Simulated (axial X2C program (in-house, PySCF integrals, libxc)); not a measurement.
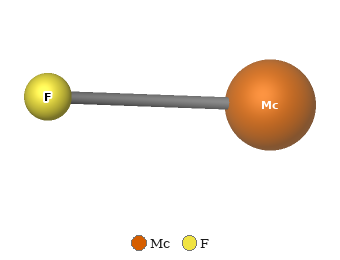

**Figure 1.** The molecule at the reference distance of 2.460 Å.

## Run report: McF⁻, relativistic diatomic calculation

- system: McF⁻, single determinant with Ω = 3/2.
- method: PBE0, two-component X2C with atomic mean-field Coulomb and Gaunt terms, Mc dyall-acv3z, F dyall-av3z (cores contracted) (axial X2C program (in-house, PySCF integrals, libxc))

Input file:
```
{"zs": [115, 9], "q": -1, "bas": ["dyall-acv3z", "dyall-av3z"], "levels": ["PBE0", "HF", "B97-3"], "cc": true, "r0": 2.26, "thr": -1.0, "nmax": 90, "npts": 10, "nst": 2, "ntry": 6}
```

The line is the task of a batch: nuclear charges, charge, bases, the levels to run, a first guess of the distance and further settings. This report covers PBE0 with spin-orbit coupling. The log is that of the reference distance 2.46 Å, started from orbitals converged before.

Launched within a batch (the task file carries these settings):
```bash
python <driver script> task.json out
```

Log:
```
two-component X2C + atomic mean field  PBE0
basis functions 252  fitting functions 1247  grid points 5081
iter        total energy     max residual
   1     -50970.506723796     4.54e-06
   2     -50970.506723798     4.83e-06
converged
one-electron -68659.99426599  Coulomb 18311.15409626  exact exchange -189.32282409  xc functional -586.20023377  nuclear repulsion 222.64163142  atomic mean-field constant -68.78512763
```

The points of the curve:

```tsv
R (Å)	E (hartree)	dipole (D; origin at the first atom, positive when the second is positive)	highest filled (eV)	lowest empty (eV)
2.040	−50970.475901	−2.88	1.08	2.15
2.140	−50970.492319	−3.65	1.04	2.14
2.239	−50970.501237	−4.44	1.00	2.12
2.312	−50970.504773	−5.02	0.96	2.11
2.386	−50970.506424	−5.61	0.92	2.09
2.460	−50970.506724	−6.19	0.87	2.08
2.546	−50970.505894	−6.86	0.82	2.05
2.632	−50970.504228	−7.52	0.76	2.03
2.743	−50970.501371	−8.35	0.67	1.99
2.878	−50970.497379	−9.33	0.57	1.94
3.075	−50970.491490	−10.72	0.42	1.85
```

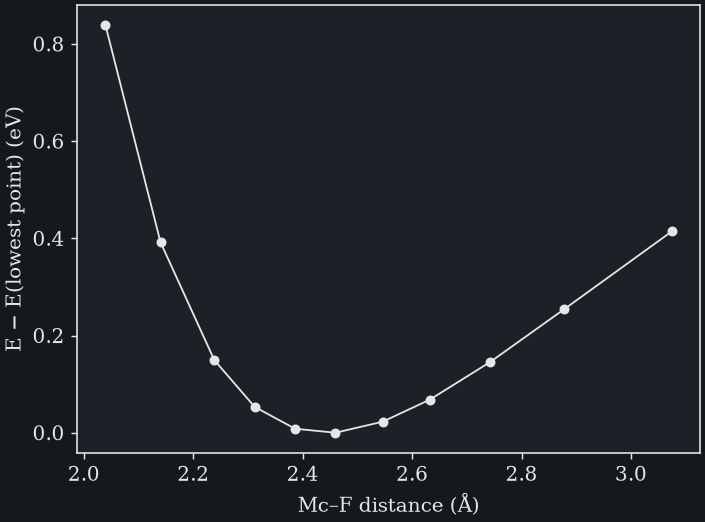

**Figure 2.** Energy at 11 bond lengths, for one set of occupations held fixed; the line joins the points. A polynomial of degree 6 through 9 points gives rₑ = 2.443 Å, ωₑ = 279.6 cm⁻¹, ωₑxₑ = 2.3 cm⁻¹ and Bₑ = 0.1585 cm⁻¹. The minimum lies 1.36 eV below Mc + F⁻, each computed as one determinant at the same level.

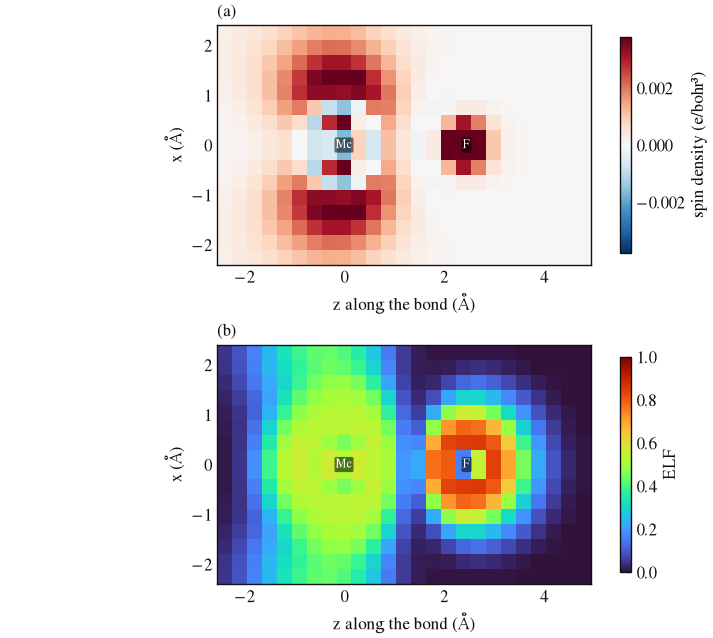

**Figure 3.** (a) spin density; (b) electron localisation function, in a plane that holds the axis, at 2.46 Å, on points 0.3 Å apart (one half computed, the other mirrored); the structure near the nuclei is finer than these points.

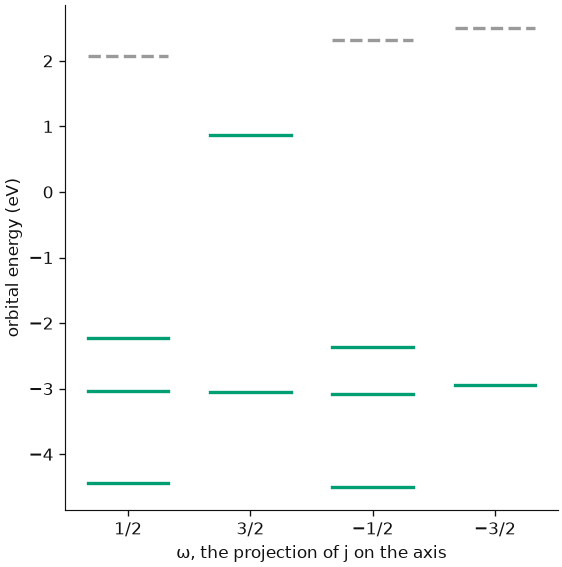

**Figure 4.** Orbital energies near the frontier at 2.46 Å, filled (solid) and empty (dashed). The highest filled spinor (3/2; 90 % Mc p, 5 % Mc d) lies at 0.87 eV, the lowest empty one (1/2; 62 % Mc p, 36 % Mc s) at 2.08 eV. A filled level above zero is held only by the finite basis .

Results in brief:

```
                 quantity                                                                 value
                  outcome                             converged; a filled level lies above zero
           bond length rₑ                                                               2.443 Å
                       ωₑ                                                            279.6 cm⁻¹
    energy at the minimum                                                  −50970.50675 hartree
depth below the fragments                                                               1.36 eV
                 hardware  1 thread of Arm Neoverse N1, 16 GiB of memory available, shared host
                wall time                                                                  28 s
              peak memory                                                              0.95 GiB
```

Notes:

The highest filled level (PBE0, up to 1.08 eV) lies above zero. That is common for anions, where the functional's self-interaction leaves the outer electrons unbound; only the finite basis holds them, so such levels depend on it.
